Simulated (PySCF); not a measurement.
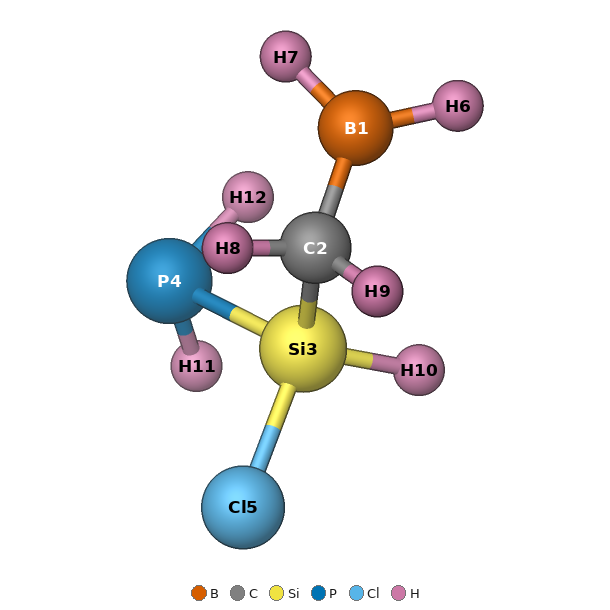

Computed geometry: PBE0-D3(BJ)/def2-SVP optimisation. No frequency run is at hand to confirm it as a minimum.

What are the angles B1–C2–Si3, B1–C2–H8, B1–C2–H9, C2–B1–H6, C2–B1–H7, C2–Si3–P4, C2–Si3–Cl5, C2–Si3–H10, Si3–C2–H8, P4–Si3–Cl5, P4–Si3–H10, Cl5–Si3–H10?

```csv
angle,degrees
B1–C2–Si3,108.6
B1–C2–H8,114.1
B1–C2–H9,114.3
C2–B1–H6,120.8
C2–B1–H7,120.5
C2–Si3–P4,109.9
C2–Si3–Cl5,108.0
C2–Si3–H10,110.9
Si3–C2–H8,103.9
P4–Si3–Cl5,106.8
P4–Si3–H10,114.1
Cl5–Si3–H10,106.8
```

Cost: the PBE0-D3(BJ)/def2-SVP geometry optimisation behind this (12 atoms in its input) took 58 s of wall time on one thread of Arm Neoverse V1, with a peak memory of 0.52 GiB. The host was shared with other jobs, which can slow a run.
